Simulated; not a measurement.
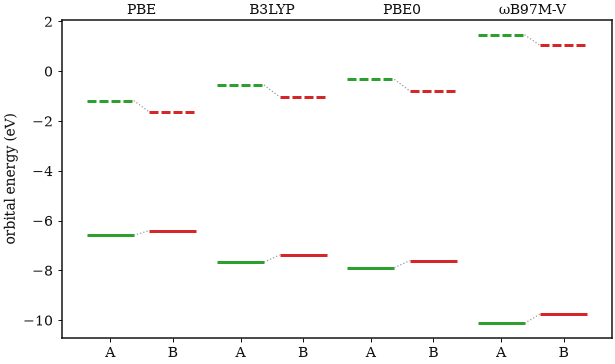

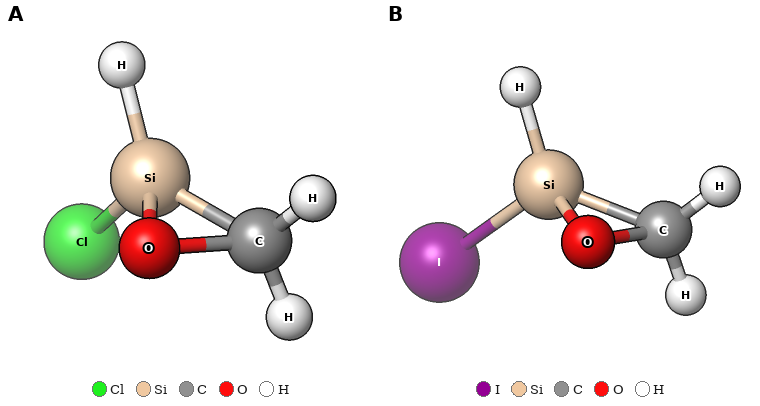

One change: A, CH₃ClOSi (SMILES Cl[Si@@H]1CO1), becomes B, CH₃IOSi (SMILES I[Si@@H]1CO1). Cl on Si is replaced by I. HOMO (solid) and LUMO (dashed) computed in def2-TZVPP at PBE0-D4/def2-TZVP geometries, both minima by their frequencies, gas phase. Empty levels above zero depend strongly on the basis.

Q: What does the change do to HOMO and LUMO?

A: PBE: the HOMO rises by 0.19 eV, the LUMO falls by 0.46 eV, and the separation goes from 5.41 to 4.76 eV. B3LYP: the HOMO rises by 0.29 eV, the LUMO falls by 0.48 eV, and the separation goes from 7.11 to 6.35 eV. PBE0: the HOMO rises by 0.29 eV, the LUMO falls by 0.47 eV, and the separation goes from 7.57 to 6.81 eV. ωB97M-V: the HOMO rises by 0.38 eV, the LUMO falls by 0.43 eV, and the separation goes from 11.59 to 10.78 eV.

Q: Do the functionals agree on the effect?

A: They agree on the direction for both levels; the HOMO shift lies between 0.19 and 0.38 eV and the LUMO shift between −0.48 and −0.43 eV, while the separations themselves differ by up to 6.2 eV between functionals.

Caveats: core potentials past krypton; spin-orbit coupling is left out, and with I it can shift these values.
